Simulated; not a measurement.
# Ge$_{2}$P$_{4}$Pb: what the fields show

Input file:

```
crystal:
  lattice:
    - [4.60587105, 0.0, 0.0]
    - [0.0, 2.30189513, 8.73740306]
    - [0.0, -2.30189513, 8.73740306]
  atoms:
    - { symbol: Ge, position: [0.0, 0.1050535, 0.1050535] }
    - { symbol: Ge, position: [0.5, 0.8964185, 0.8964185] }
    - { symbol: P, position: [0.0, 0.4575665, 0.4575665] }
    - { symbol: P, position: [0.5, 0.56675, 0.56675] }
    - { symbol: P, position: [0.0, 0.7389945, 0.7389945] }
    - { symbol: P, position: [0.5, 0.2397155, 0.2397155] }
    - { symbol: Pb, position: [0.0, 0.310501, 0.310501] }
kpoints:
  mp_grid: { grid: [6, 6, 6] }
hamiltonian:
  xc: pbesol
scf:
  occupations: { method: fermi_dirac, width: 0.03 }
relax:
  f_tol: 0.01
  cell: {}
  max_steps: 120
output:
  write_density: true
  write_potential: true
  elf: true
  volumetric_format: npy
```

Run with:

```sh
dft run input.yaml --threads 4 --pin off --max-ram 4608MiB --backend cpu --events-out ev --progress --plain --runs-dir out
```

Below, planes, directions and counts refer to the conventional cell (a = 3.25 Å, b = 3.40 Å, c = 23.33 Å, α = 90.00°, β = 90.00°, γ = 90.00°).

The fields are those of the run's last geometry, not of the input's.

Space group Amm2; a cell that goes back to a database of computed crystals (as listed there, or changed since), not necessarily the ambient phase; started from the Nd2Sn4Rh-38 prototype, which need not be the ambient phase.

These are results of DFT, PBEsol, plane waves, PAW, not measurements.

Core electrons are frozen (PAW), and the valence fields are smoothed inside the atomic spheres.

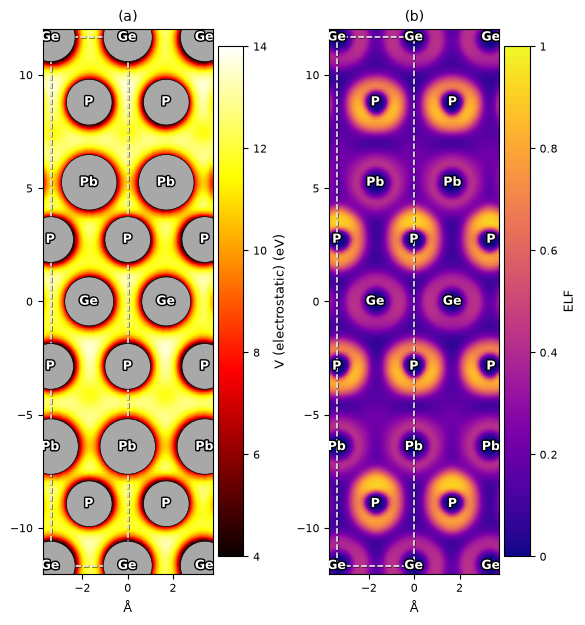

Figure 1. (a) electrostatic potential energy of an electron; (b) ELF on the (100) plane of the conventional cell. Grey discs cover the atomic cores in the potential map.

### What does the map show?

- Atoms in the plane: Ge, P and Pb.
- P–Pb (3.05 Å): the ELF peaks at about 0.85 in the valence shell of P, 0.8 Å from its nucleus, and drops to about 0.25 between the two atoms.
- Outside the cores the potential energy rises away from the atoms and is highest about 1.9 Å from the nearest atoms; its zero is arbitrary.

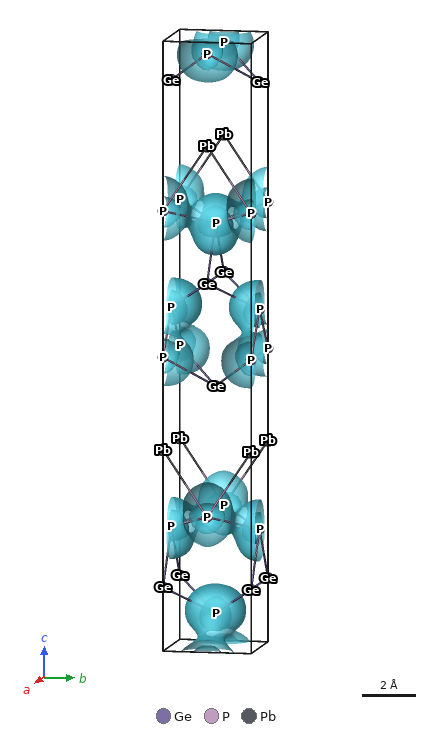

Figure 2. Isosurface of the ELF at 0.65 (cyan), seen slightly off an axis. Core shells and regions of very low density are left out. Sticks mark near contacts.

### Where are the electrons localised?

The ELF exceeds this value in channels that run through the cell in one direction and sheets that run through the cell in two directions, counted in one cell of 14 atoms. Any copies at cell faces, edges or corners count once. Along the contacts the grid gives the following. P–P (2.36 Å): the ELF peaks at about 0.85 between the atoms. Ge–P (2.62 Å): the ELF peaks at about 0.85 in the valence shell of P, 0.8 Å from its nucleus, and is about 0.60 at the midpoint.

Time and hardware: the PBEsol relaxation behind this (7 atoms in its input) took 3.9 min of wall time on 4 threads of Arm Neoverse V2, with a peak memory of 0.73 GiB. The host was shared with other jobs. The program was a development build.
